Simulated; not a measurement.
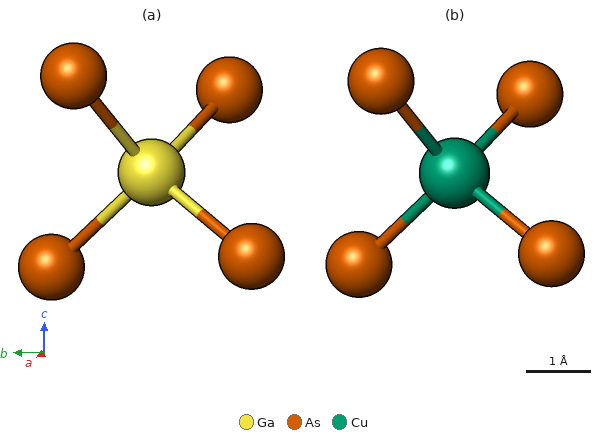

Left: perfect GaAs. Right: the same region with one point defect, after relaxing the atoms in a supercell of 64 sites. Style: ball-and-stick. Shown: the atoms within 3.3 Å of one point, from a free direction.

These are results of DFT, PBEsol, PAW, plane waves, not measurements. (plane-wave cutoff 420 eV; k-point mesh 1 × 1 × 1; mesh shifted by (0.25, 0.25, 0.25); collinear spin) Fermi-Dirac smearing of 0.01 eV. The axes drawn are those of the host's conventional cell.

What kind of defect was made?

A gallium atom is replaced by copper.

The charge state of the cell is 0.

How does the lattice respond?

In the host the Ga atom has 4 As at 2.45 Å; the Cu atom ends with 4 As at 2.32 to 2.36 Å. Of the host's atoms, an arsenic atom moves furthest from its site, by 0.14 Å. The cell's net moment is 1.98 μB.

Time and hardware: the PBEsol relaxation behind this (64 atoms in its input) took 13 s of wall time on one NVIDIA H100 GPU, with 4 threads of AMD EPYC 7R13. The machine was shared with other jobs. The program was a development build.
